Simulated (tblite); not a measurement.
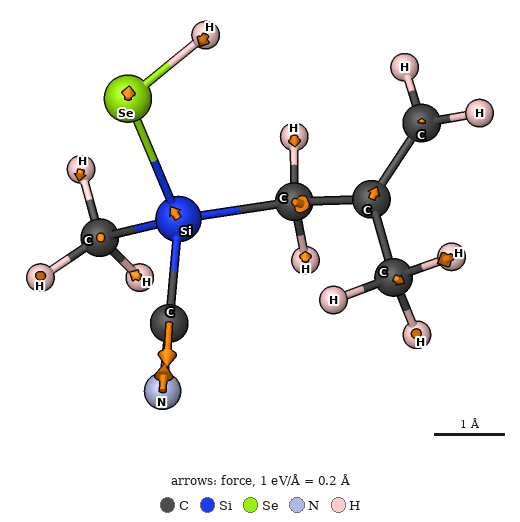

Starting geometry of C₆H₁₁NSeSi with the computed forces as orange arrows. The picture is a ball-and-stick view, seen at a tilt.

All numbers below come from tblite, GFN2-xTB geometry optimisation, gas phase. 

What follows when this structure is relaxed?

Answer. It isn't relaxed: the largest force vector, on a C atom, is 3.93 eV/Å. The final displacements have little in common with the starting forces (cosine between the two patterns 0.14). The atom that moves furthest after the best rigid fit is an H atom (1.00 Å). By element the largest moves are H 1.00 Å, C 0.44 Å, Se 0.40 Å, N 0.12 Å, Si 0.12 Å. Among the contacts that change: C–Si 1.838 → 1.924 Å, H–Se 1.523 → 1.443 Å, C–Si 1.816 → 1.879 Å, C–H 1.137 → 1.086 Å. Among the angles between lasting bonds that change: Si–Se–H 112.9° → 92.6°, C–Si–C 105.8° → 113.1°, C–C–C 123.1° → 115.8°. Among other motions, groups turn about C–C by about 25°, C–Si by about 20°, C–Si by about 20°. The energy falls by 68.1 kJ/mol in 130 geometry steps. Cost: 2.3 s on 1 thread of Arm Neoverse N1 (shared host).
